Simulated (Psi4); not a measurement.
# SiNH4F (SMILES N[SiH2]F): a chain of runs

Aim: a series of 15 runs (wB97X-D/def2-SVP, U-wB97X-D/def2-SVP) of FH4NSi and its partners. 

The calculation is run with Psi4 1.11.

## (1) The molecule

SiNH4F has 7 atoms, charge 0, and is taken as a singlet. As SMILES, `N[SiH2]F`. The shape is that of a PBE0-D4/def2-TZVP optimisation. This is one conformer, not always the lowest.

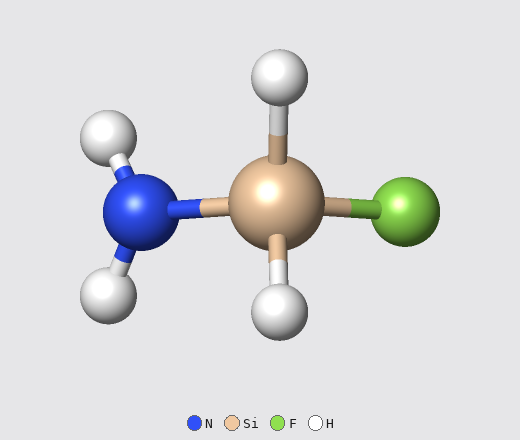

Viewed from a chosen angle; nitrogen blue, silicon light orange, fluorine green, hydrogen white.

## (2) A single-point energy at wB97X-D/def2-SVP (density fitting) (run 1)

Input file fh4nsi.in:

```
memory 1600 mb

molecule geom {
  0 1
  N     -0.761500     0.339000    -0.625200
  Si     0.531100    -0.115700     0.373400
  F      0.515100    -1.653900     0.829800
  H     -0.786600     0.105100    -1.603600
  H     -1.682200     0.513500    -0.258400
  H      0.455900     0.676200     1.620700
  H      1.789400     0.068000    -0.382300
  symmetry c1
}

set {
  basis     def2-SVP
  reference rks
}

energy('wb97x-d')
```

Launch:

```bash
psi4 fh4nsi.in fh4nsi.out -n 1
```

fh4nsi.out, cut to the lines that bear on the results:

```text
[...]
  Running in c1 symmetry.
[...]
  Nuclear repulsion =  118.587946664010346
[...]
  Multiplicity = 1
[...]
  Nalpha       = 17
  Nbeta        = 17
[...]
    Number of basis functions: 66
[...]
   @DF-RKS iter   1:  -446.14328555378370   -4.37737e-01   9.83267e-03 ADIIS/DIIS
[...]
   @DF-RKS iter   8:  -446.31367068615941   -1.75941e-08   3.56196e-07 DIIS
[...]
    Orbital Energies [Eh]
    ---------------------
    Doubly Occupied:
       1A    -66.299406     2A    -24.781487     3A    -14.433920
       4A     -5.427502     5A     -3.777345     6A     -3.775093
       7A     -3.774148     8A     -1.246098     9A     -0.947369
      10A     -0.643555    11A     -0.592076    12A     -0.545097
      13A     -0.520983    14A     -0.515638    15A     -0.454136
      16A     -0.410897    17A     -0.363307
[...]
  @DF-RKS Final Energy:  -446.31367068615941
   => Energetics <=
    Nuclear Repulsion Energy =            118.5879466640103459
    One-Electron Energy =                -853.3735510241759812
    Two-Electron Energy =                 316.8619588048121614
    DFT Exchange-Correlation Energy =     -28.3884326803759173
    Empirical Dispersion Energy =          -0.0015924504300592
    VV10 Nonlocal Energy =                  0.0000000000000000
    Total Energy =                       -446.3136706861594121
[...]
 Multipole Moments:
 ------------------------------------------------------------------------------------
     Multipole            Electronic (a.u.)      Nuclear  (a.u.)        Total (a.u.)
 ------------------------------------------------------------------------------------
 L = 1.  Multiply by 2.5417464519 to convert [e a0] to [Debye]
 Dipole X            :          0.7614704           -1.2795139           -0.5180434
 Dipole Y            :         -3.6506821            4.0745897            0.4239076
 Dipole Z            :          1.6151090           -2.0888265           -0.4737175
 Magnitude           :                                                    0.8200457
[...]
```

Run time: 6.9 s. Hardware: 1 thread of AMD EPYC 7R43 (Zen 3), shared host; peak memory 0.48 GiB.

## (3) The distorted shape: the energy at wB97X-D/def2-SVP (density fitting) (run 2)

Input file fh4nsi.sdf:

```

     RDKit          3D

  7  6  0  0  0  0  0  0  0  0999 V2000
   -0.7639    0.1083   -0.5567 N   0  0  0  0  0  0  0  0  0  0  0  0
    0.5287   -0.3464    0.4419 Si  0  0  0  0  0  4  0  0  0  0  0  0
    0.5151   -1.6539    0.8298 F   0  0  0  0  0  0  0  0  0  0  0  0
   -0.7890   -0.1256   -1.5351 H   0  0  0  0  0  0  0  0  0  0  0  0
   -1.6846    0.2828   -0.1899 H   0  0  0  0  0  0  0  0  0  0  0  0
    0.4535    0.4455    1.6892 H   0  0  0  0  0  0  0  0  0  0  0  0
    1.7870   -0.1627   -0.3138 H   0  0  0  0  0  0  0  0  0  0  0  0
  2  1  1  0
  3  2  1  0
  4  1  1  0
  5  1  1  0
  6  2  1  0
  7  2  1  0
M  END
$$$$
```

Input file job.py:

```python
import psi4
from rdkit import Chem

psi4.set_memory(1600000000)
psi4.set_num_threads(1)
psi4.core.set_output_file('run.log', False)

rd = Chem.SDMolSupplier('fh4nsi.sdf', removeHs=False, sanitize=False)[0]
xyz = rd.GetConformer().GetPositions()
atoms = '\n'.join(f'{a.GetSymbol()} {x:.4f} {y:.4f} {z:.4f}' for a, (x, y, z) in zip(rd.GetAtoms(), xyz))
mol = psi4.geometry('0 1\n' + atoms + '\nsymmetry c1')

result, w = psi4.energy('wb97x-d/def2-SVP', molecule=mol, return_wfn=True)
print(f'total energy {result:.8f} hartree = {result * 27.211386:.5f} eV')
```

Launch:

```bash
python job.py
```

run.log, cut to the lines that bear on the results:

```text
[...]
  Running in c1 symmetry.
[...]
  Nuclear repulsion =  127.321871148241058
[...]
  Multiplicity = 1
[...]
  Nalpha       = 17
  Nbeta        = 17
[...]
    Number of basis functions: 66
[...]
   @DF-RKS iter   1:  -446.06186378458955   -7.32213e-02   1.01991e-02 DIIS/ADIIS
[...]
   @DF-RKS iter   8:  -446.24209735290640   -1.52517e-08   3.08871e-07 DIIS
[...]
    Orbital Energies [Eh]
    ---------------------
    Doubly Occupied:
       1A    -66.274635     2A    -24.812477     3A    -14.420712
       4A     -5.415974     5A     -3.768828     6A     -3.761172
       7A     -3.760336     8A     -1.344570     9A     -0.936415
      10A     -0.665718    11A     -0.602228    12A     -0.594307
      13A     -0.571176    14A     -0.565427    15A     -0.447974
      16A     -0.397736    17A     -0.352550
[...]
  @DF-RKS Final Energy:  -446.24209735290640
   => Energetics <=
    Nuclear Repulsion Energy =            127.3218711482410583
    One-Electron Energy =                -870.2621819597140984
    Two-Electron Energy =                 325.1907419200322238
    DFT Exchange-Correlation Energy =     -28.4910092220735187
    Empirical Dispersion Energy =          -0.0015192393920520
    VV10 Nonlocal Energy =                  0.0000000000000000
    Total Energy =                       -446.2420973529063986
[...]
 Multipole Moments:
 ------------------------------------------------------------------------------------
     Multipole            Electronic (a.u.)      Nuclear  (a.u.)        Total (a.u.)
 ------------------------------------------------------------------------------------
 L = 1.  Multiply by 2.5417464519 to convert [e a0] to [Debye]
 Dipole X            :          0.7674102           -1.2837596           -0.5163494
 Dipole Y            :         -3.6813528            3.6664690           -0.0148838
 Dipole Z            :          1.6283155           -1.9676463           -0.3393307
 Magnitude           :                                                    0.6180482
[...]
```

On the terminal:

```text
total energy -446.24209735 hartree = -12142.86596 eV
```

It took 6.6 s on 1 thread of AMD EPYC 7R43 (Zen 3), shared host; peak memory 0.52 GiB.

Runs 3 to 11 aren't shown in full; the table further down has their settings and results.

## (4) The distorted shape: the energy at U-wB97X-D/def2-SVP (density fitting) (run 12)

Input file job.in:

```
memory 1.6 GB

molecule geom {
  N     -1.37855521     6.45420084    -2.90640823
  Si     1.06410478     5.59494237    -1.01932772
  F      0.97339793    -3.12541804     1.56809474
  H     -1.42598733     6.01219390    -4.75531627
  H     -3.11842605     6.78395805    -2.21325669
  H      0.92199738     7.09141649     1.33772767
  H      3.44194716     5.94208506    -2.44739375
  units au
  symmetry c1
}

set reference uks
set guess_mix true

set reference uhf
set stability_analysis follow
set max_attempts 5
energy("scf/def2-SVP")
set reference uks
set stability_analysis none
set guess read
set guess_mix false

energy_value, wavefunction = energy("wb97x-d/def2-SVP", return_wfn=True)
print_variables()
```

Launch:

```bash
psi4 job.in job.out -n 1
```

job.out, cut to the lines that bear on the results:

```text
[...]
  Running in c1 symmetry.
[...]
  Nuclear repulsion =   81.265675152028763
[...]
  Multiplicity = 1
[...]
  Nalpha       = 17
  Nbeta        = 17
[...]
    Number of basis functions: 66
[...]
   @DF-UHF iter   1:  -444.52890748876382   -8.74335e-01   9.46508e-03 DIIS/ADIIS
[...]
   @DF-UKS iter  13:  -446.07288016987496    7.00049e-09   5.17507e-07 DIIS
[...]
   @S^2 Observed:                8.744801436E-01
[...]
    Orbital Energies [Eh]
    ---------------------
    Alpha Occupied:
       1A    -66.279021     2A    -24.820291     3A    -14.453934
       4A     -5.413476     5A     -3.761745     6A     -3.760463
       7A     -3.759326     8A     -1.220091     9A     -0.960365
      10A     -0.633076    11A     -0.605612    12A     -0.555954
      13A     -0.491600    14A     -0.480423    15A     -0.480409
      16A     -0.435674    17A     -0.384335
    Alpha Virtual:
      18A     -0.019984    19A      0.095685    20A      0.147361
      21A      0.157859    22A      0.194995    23A      0.195677
      24A      0.250617    25A      0.389861    26A      0.455507
[...]
  @DF-UKS Final Energy:  -446.07288016987496
   => Energetics <=
    Nuclear Repulsion Energy =             81.2656751520287628
    One-Electron Energy =                -778.7366516534218590
    Two-Electron Energy =                 279.6504777987482839
    DFT Exchange-Correlation Energy =     -28.2513533477501575
    Empirical Dispersion Energy =          -0.0010281194799605
    VV10 Nonlocal Energy =                  0.0000000000000000
    Total Energy =                       -446.0728801698749635
[...]
 Multipole Moments:
 ------------------------------------------------------------------------------------
     Multipole            Electronic (a.u.)      Nuclear  (a.u.)        Total (a.u.)
 ------------------------------------------------------------------------------------
 L = 1.  Multiply by 2.5417464519 to convert [e a0] to [Debye]
 Dipole X            :          0.6384787           -1.2229041           -0.5844254
 Dipole Y            :         -8.4295226            9.5169348            1.0874123
 Dipole Z            :          2.9844163           -3.7036275           -0.7192112
 Magnitude           :                                                    1.4287349
[...]
```

Run time: 19 s. Hardware: 1 thread of AMD EPYC 7R43 (Zen 3), shared host; peak memory 0.44 GiB.

Runs 13 to 14 aren't shown in full; the table further down has their settings and results.

(Continued in part 2 of 2.)
